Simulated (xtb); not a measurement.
System: Ge₂Mo, space group P4/mmm (No. 123) (cell built by us, not taken from a database).

Input file:
```
Ge2Mo
1.0
    2.9200754600      0.0000000000      0.0000000000
    0.0000000000      2.9200754600      0.0000000000
    0.0000000000      0.0000000000      6.7666825400
Ge Mo
2 1
Direct
    0.0000000000      0.0000000000      0.1908963500
    0.0000000000      0.0000000000      0.8091036500
    0.0000000000      0.0000000000      0.5000000000
```

Command:
```bash
xtb POSCAR --gfnff --grad
# again on the cell scaled to each volume, in the same folder, so with the first run's topology
```

How it was computed, with xtb 6.7.1: interatomic potential or force field; energies at scaled volumes of the given cell, shape and fractions fixed, counted from the fit's minimum, third-order Birch-Murnaghan fit.

- method: GFN-FF
- potentials: GFN FF

Describe the result: the energy against volume. The volume takes the values 18.08, 18.46, 18.85, 19.23, 19.62, 20.00, 20.39 Å³/atom.

A third-order Birch–Murnaghan fit gives V0 = 19.39 Å³/atom, B0 = 59 GPa and B′ = 5.3. The energy is 18.76 meV/atom at volume 18.08 Å³/atom and 8.54 meV/atom at 20.39 Å³/atom; the lowest computed point is at volume 19.23 Å³/atom (0.26 meV/atom).

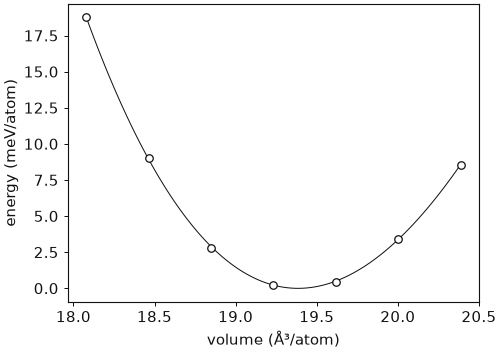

Limits of the calculation: periodic GFN-FF energy per atom depends on the supercell; shape and atomic fractions are frozen while scaling, which makes layered, chain and framework solids too stiff.

The xtb run behind this needed 0.36 s on one thread of Arm Neoverse N1. The host was shared with other jobs, which can slow a run.
